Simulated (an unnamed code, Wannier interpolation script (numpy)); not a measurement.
# 1T MnCl2 monolayer: topological class of the filled bands

Aim: the topological invariants of the filled bands of 1T MnCl2 monolayer with spin–orbit coupling.

Program: the unnamed code. Level of theory: PBE, plane waves, spinors with spin–orbit coupling. Results are calculated unless marked as measured.

### 1. Starting point

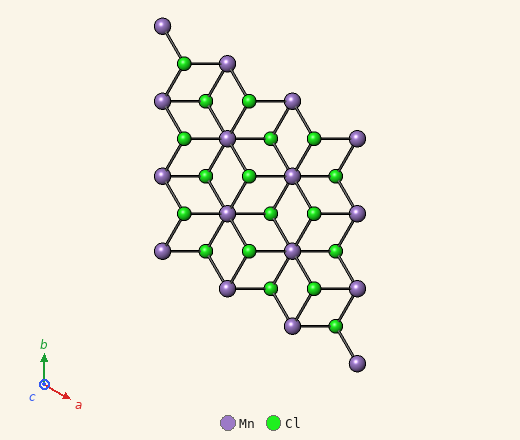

The starting structure, seen from above (manganese light purple, chlorine green). 3×3×1 cells are drawn. Some periodic images of atoms are drawn too.

The cell holds 3 atoms: 1 Mn and 2 Cl. Its edges and angles: a = 3.307 Å, b = 3.307 Å, c = 15.780 Å, α = 90.0°, β = 90.0°, γ = 120.0°. own sheet built from covalent radii, 13 A of vacuum; start for a relaxation. Vacuum lies along c.

 

### 2. Coarse relaxation

The built sheet is only a guess, so atoms and in-plane cell are relaxed first, cheaply: no spin–orbit coupling and a coarse mesh. The height of the cell is held.

Contents of input.yaml:

```yaml
crystal:
  lattice:
    - [3.30652, 0.0, 0.0]
    - [-1.65326, 2.86353, 0.0]
    - [0.0, 0.0, 15.78]
  atoms:
    - { symbol: Mn, position: [0.0, 0.0, 0.5], spin: 4.0 }
    - { symbol: Cl, position: [0.33333333, 0.66666667, 0.58812359] }
    - { symbol: Cl, position: [0.66666667, 0.33333333, 0.41187641] }
magnetization:
  spin_polarized: true
kpoints:
  mp_grid: { grid: [6, 6, 1] }
scf:
  occupations: { method: fermi_dirac, width: 0.05 }
  max_iter: 100
hamiltonian:
  xc: pbe
relax:
  adjacent_minimum: "off"
  f_tol: 0.05
  max_steps: 40
  cell: { fix: [c, alpha, beta] }
```

Started as:

```
dft run input.yaml --threads 4 --pin off --max-ram 10240MiB --backend cpu --events-out ev --progress --plain --runs-dir out
```

Numbers of over 12 decimals in the logs are rounded to 6 here.

The log of the run:

```text
Engine: dft, aarch64-unknown-linux-gnu
Pseudopotentials: kind: paw
Pseudopotential: Mn, paw, valence charge 15, recommended cutoff 420 eV (normal), Mn.paw
Pseudopotential: Cl, paw, valence charge 7, recommended cutoff 420 eV (normal), Cl.paw
Functional definition: PBE
  parameter kappa = 0.804
  parameter beta = 0.066725
[...]
F+E_penalty+E_count = -6061.06981591 eV   max|allowed force component| = 2.260e-3 eV/Å   (the final SCF, on the basis selected at the relaxed cell)
  cell:  # Å, volume = 188.3599 Å³
    - [3.712576, 0.0, 0]
    - [-1.856288, 3.215185, 0]
    - [0, 0, 15.78]
  atoms:
    - { symbol: Mn, position: [0, 0, 0.5] }
    - { symbol: Cl, position: [0.333333, 0.666667, 0.587755] }
    - { symbol: Cl, position: [0.666667, 0.333333, 0.412245] }
[key lines of the parts left out:]
SCF converged after 7 iterations
Magnetization: 5.0000 μB (17.0000 up, 12.0000 down)
Free energy (F): -6061.069816 eV
Fermi energy:    -1.382725 eV
P = ⅓ Tr σ = 0.0002 GPa (0.002 kbar)
```

Elapsed: 6.4 s, on 4 threads of Arm Neoverse V2, shared host; peak memory 0.48 GiB; 22 s of CPU time.

Relaxation path:

| step | energy less that of the first step (eV) | largest force component (eV/Å) | pressure (GPa) | volume (Å³) |
| --- | --- | --- | --- | --- |
| 1 | 0.0000 | 1.7109 | 7.02 | 149.41 |
| 2 | -0.5811 | 0.5853 | 2.78 | 164.45 |
| 3 | -0.7592 | 0.2123 | 0.80 | 180.06 |
| 4 | -0.7782 | 0.0113 | 0.08 | 185.69 |
| 5 | -0.7785 | 0.0104 | 0.00 | 187.03 |
| 6* | -0.7875 | 0.0097 | 0.09 | 187.03 |
| 7 | -0.7879 | 0.0023 | 0.00 | 188.36 |
| 8* | -0.7880 | 0.0023 | 0.00 | 188.36 |

Relaxation steps marked * repeat the geometry before them on a plane-wave basis chosen anew for their cell, so energy and pressure can jump there.

The run keeps the 12 symmetry operations that it works with, so distortions that break them were not tested.

| cell as run | before | after | change |
| --- | --- | --- | --- |
| a (Å) | 3.307 | 3.713 | +12.3 % |
| b (Å) | 3.307 | 3.713 | +12.3 % |

The relaxed structure:

```xyz
3
Lattice="3.7126 0.0000 0.0000 -1.8563 3.2152 0.0000 0.0000 0.0000 15.7800" Properties=species:S:1:pos:R:3
Mn    0.0000    0.0000    7.8900
Cl    0.0000    2.1435    9.2748
Cl    1.8563    1.0717    6.5052
```

### 3. Relaxation

A finer mesh and a tighter force limit carry the relaxation on; a new start also renews the basis for the changed cell.

input.yaml, the sections that differ from step 2:

```yaml
crystal:
  lattice:
    - [3.7125760458, 0.0, 0.0]
    - [-1.8562880229, 3.2151851691, 0.0]
    - [0.0, 0.0, 15.78]
  atoms:
    - { symbol: Mn, position: [0.0, 0.0, 0.5], spin: 4.0 }
    - { symbol: Cl, position: [0.3333333333, 0.6666666667, 0.5877550059] }
    - { symbol: Cl, position: [0.6666666667, 0.3333333333, 0.4122449941] }
kpoints:
  mp_grid: { grid: [7, 7, 1] }
relax:
  adjacent_minimum: "off"
  f_tol: 0.01
  max_steps: 60
  cell: { fix: [c, alpha, beta] }
# magnetization, scf, hamiltonian: as in step 2
```

The log of the run:

```text
[...]
Crystal: 3 atoms, lattice volume = 188.360 Å³
Basis set: ecut = 420 eV, 3665 PW (Γ), exchange–correlation on 50×50×216 points (8 copies of the dense FFT grid, shifted against one another)
Bands: 21, of which v1, the nominal top of the filled ones, is band 15 counted from 1 (14 counted from 0)
Symmetry: 12 space group operations
[...]
P = ⅓ Tr σ = -0.0004 GPa (-0.004 kbar)
--- Relaxed structure (1 steps of the walk, 1 accepted, 1 SCFs on fresh bases) ---
[...]
cell:  # Å, volume = 188.3599 Å³
    - [3.712576, 0.0, 0.0]
    - [-1.856288, 3.215185, 0.0]
    - [0.0, 0.0, 15.78]
  atoms:
    - { symbol: Mn, position: [0.0, 0.0, 0.5] }
    - { symbol: Cl, position: [0.333333, 0.666667, 0.5877550059] }
    - { symbol: Cl, position: [0.666667, 0.333333, 0.412245] }
[key lines of the parts left out:]
SCF converged after 5 iterations
Magnetization: 5.0000 μB (17.0000 up, 12.0000 down)
Free energy (F): -6061.069960 eV
Fermi energy:    -1.382330 eV
```

Elapsed: 1.8 s, on 4 threads; peak memory 0.47 GiB; 6.3 s of CPU time.

Little changed from the start: no atom moved by 0.005 Å and no cell edge by 0.1 %.

The relaxations use PAW potentials, the runs below norm-conserving ones.

### 4. Self-consistent run, the unnamed code

Spin–orbit coupling can change the order of the bands, so the run uses two-component states.

Starting order: parallel moments, majority spin along (0.00, 0.00, 1.00).

Contents of input.yaml:

```yaml
crystal:
  lattice:
    - [3.7125760458, 0.0, 0.0]
    - [-1.8562880229, 3.2151851691, 0.0]
    - [0.0, 0.0, 15.78]
  atoms:
    - { symbol: Mn, position: [0.0, 0.0, 0.5], spin: 4.0, spin_axis: [0.0, 0.0, 1.0] }
    - { symbol: Cl, position: [0.3333333333, 0.6666666667, 0.5877550059] }
    - { symbol: Cl, position: [0.6666666667, 0.3333333333, 0.4122449941] }
kpoints:
  mp_grid: { grid: [7, 7, 1] }
  band_path:
    path:
      - [0.0, 0.0, 0.0]
      - [0.5, 0.0, 0.0]
      - [0.3333333333, 0.3333333333, 0.0]
      - [0.0, 0.0, 0.0]
    npoints: 15
scf:
  occupations: { method: fermi_dirac, width: 0.05 }
  n_extra_bands: 9
  max_iter: 120
hamiltonian:
  xc: pbe
  pseudopotentials: { kind: nc_fr }
magnetization:
  noncollinear: true
  spin_orbit: true
basis:
  ecutwfc: 1040.0
output:
  write_bands: true
  eigenvalues: true
checkpoint:
  write: ck
```

The log of the run:

```text
Warning: basis.ecutwfc = 1040 eV is below the records' recommended 1306.14654 eV, and the density's cutoff is lower with it unless basis.ecutrho_ratio is high enough to keep the records' density cutoff: compare with a run at a higher cutoff
[...]
Crystal: 3 atoms, lattice volume = 188.360 Å³
Basis set: ecut = 1040 eV, 14315 PW (Γ)
[...]
k-point 0: bands = [... 25 lower, -4.1652, -4.0018, -2.3669, -2.3457, -0.0805, -0.0783, 0.1711, 0.9797, ... 5 higher]
  k-point 1: bands = [... 25 lower, -4.0430, -3.8113, -2.6798, -2.4280, -0.1118, 0.0719, 0.2758, 0.8148, ... 5 higher]
  k-point 2: bands = [... 25 lower, -4.0082, -3.8477, -2.8064, -2.4823, -0.2491, 0.3181, 0.4214, 0.8612, ... 5 higher]
  k-point 7: bands = [... 25 lower, -4.0584, -3.8954, -2.7510, -2.6235, 0.1243, 0.2711, 0.4157, 0.9429, ... 5 higher]
[key lines of the parts left out:]
SCF converged after 11 iterations
Magnetization: |M| = 4.9988 μB,  M = (+0.0000, -0.0000, +4.9988) μB
Free energy (F): -3859.196087 eV
Fermi energy:    -1.367800 eV
```

Wall time 50 s (4 threads); peak memory 2.1 GiB; 3.3 min of CPU time.

Numbers from this step:

```
Fermi energy                      : -1.368 eV
gap, the smaller of mesh and path : 1.962 eV
magnetization                     : 4.999 μB
```

The run ends ferromagnetic, in the typed pattern.

The cutoff lies under the one recommended for these potentials, to save time; total energies need not be converged at it.

### 5. Topological invariants

The run restarts from the converged density, follows the filled states over planes of the zone, and reads parities where the symmetry of the state allows it.

input.yaml, the sections that differ from step 4:

```yaml
kpoints:
  mp_grid: { grid: [7, 7, 1] }
checkpoint:
  read: ck
output:
  topological_invariants: true
# crystal, scf, hamiltonian, magnetization, basis: as in step 4
```

The log of the run:

```text
[...]
Crystal: 3 atoms, lattice volume = 188.360 Å³
Basis set: ecut = 1040 eV, 14315 PW (Γ)
Bands: 38, of which v1, the nominal top of the filled ones, is band 29 counted from 1 (28 counted from 0)
Symmetry: 6 space group operations + 6 with time reversal
[...]
k-points: 8 of 49 (time reversal used)
[...]
the run has no time-reversal symmetry; each plane has a Chern number C
  bands 29 and 30 are separated throughout the plane, as estimated from the states at the SCF's k-points
  smallest direct gap kept (no minimum is searched for): 2.0564 eV, known to 4.7e-3 eV, at k = (0.5000, 0.5000, 0.0000) in reciprocal vectors
  plane       C
  k3 = 0      0
[key lines of the parts left out:]
Converged-ψ floor refinement (derivative, response, wavefunction or occupation consumer): ⟨swp⟩=9.9  Hψ=1408  notcnv=0
SCF converged after 3 iterations
Magnetization: |M| = 4.9988 μB,  M = (+0.0000, +0.0000, +4.9988) μB
Free energy (F): -3859.196087 eV
Fermi energy:    -1.367799 eV
```

The job ended after 34 s (4 threads; peak memory 2 GiB).

Planes of the zone:

| normal | place | result |
| --- | --- | --- |
| b3 | centre | Chern number 0 |

All planes carry Chern number 0, so the filled bands give no quantised Hall current.

### 6. Outcome

* direct gap between filled and empty bands: open
* Chern numbers of the planes: 0

What this shows: All planes carry Chern number 0, so the filled bands give no quantised Hall current. The typed magnetic state was kept; it was not shown to be the lowest, and a real sample may order otherwise. Without a Hubbard U, semilocal functionals describe the d shells of such compounds poorly.

[Logs and program files are shortened in this print: banners, set-up blocks, solver, clock and traceback lines can be left out without a mark of their own.]

[Logs are printed without paths, hosts, clocks, repeated set-up lines and the standing remarks that a program may print on its own settings, such as how far it seeks lower states.]

[Hosts, paths, dates, database ids (printed as entryN), source tags and the programs' standing remarks are cut or masked in the printed files.]

[Where a cell is said to come from a database of computed structures, the database is the Materials Project.]

[Lattice constants of own cells that a recipe calls measured were typed without a cited source.]
